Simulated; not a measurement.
# A ladder of methods for C2H4ClSi (SMILES C=C[SiH]Cl)

C2H4ClSi has 8 atoms, charge 0, and is taken as a doublet. As SMILES, `C=C[SiH]Cl`. Geometry: optimised at B3LYP/def2-SVP.

| atom | x (Å) | y (Å) | z (Å) |
| --- | --- | --- | --- |
| C | 0.6609 | 1.0501 | -0.6639 |
| C | 0.6159 | -0.0624 | 0.0920 |
| Si | -0.9238 | -0.6470 | 0.9513 |
| Cl | -1.0201 | -2.7349 | 0.9893 |
| H | -0.2342 | 1.6457 | -0.8792 |
| H | 1.5954 | 1.4121 | -1.1073 |
| H | 1.5476 | -0.6121 | 0.2794 |
| H | -2.1493 | -0.1087 | 0.2824 |

Quantity: the dissociation energy of the Si3–C2 bond into singlet SiHCl and doublet C2H3 (shapes relaxed at B3LYP/def2-SVP, no zero-point term), in eV. The values are calculated.

```tsv
level	kind	program	value (eV)	less CCSD(T)/def2-SVP	CPU time (all runs)
UHF/def2-SVP	Hartree–Fock	unnamed code	2.59	-0.29	2.9 s
USVWN5/def2-SVP	LDA	unnamed code	3.54	+0.66	2.3 s
UBLYP/def2-SVP	GGA	unnamed code	2.76	-0.12	4.6 s
U-r2SCAN/def2-SVP	meta-GGA	unnamed code	3.20	+0.32	11 s
UB3LYP/def2-SVP	global hybrid	unnamed code	2.88	0.00	6.1 s
UCAM-B3LYP/def2-SVP	range-separated hybrid	unnamed code	3.01	+0.13	7.1 s
UB2PLYP/def2-SVP	double hybrid	unnamed code	2.99	+0.11	7.1 s
UCCSD(T)/def2-SVP	coupled cluster or CI	unnamed code	2.88	0.00	21 s
```

UCCSD(T)/def2-SVP is the highest level here, not the true value. Correlated wave functions underbind in double-zeta sets. The values span 2.59 to 3.54 eV. Spin contamination of the reference (⟨S²⟩ at least 0.1 too high) touches UHF/def2-SVP, UCCSD(T)/def2-SVP (up to 0.22 too high). Hartree–Fock misses the correlation of the electron pair that is broken and comes out low. A fragment with an even electron count was run as a singlet and may have a lower triplet. Measured bond enthalpies also hold zero-point and thermal terms, a few tenths of an eV less. CPU times are rough (shared hosts).

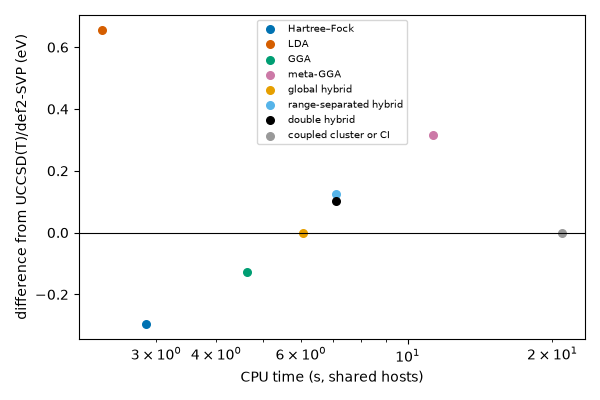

Difference from UCCSD(T)/def2-SVP against processor time, one point a level.
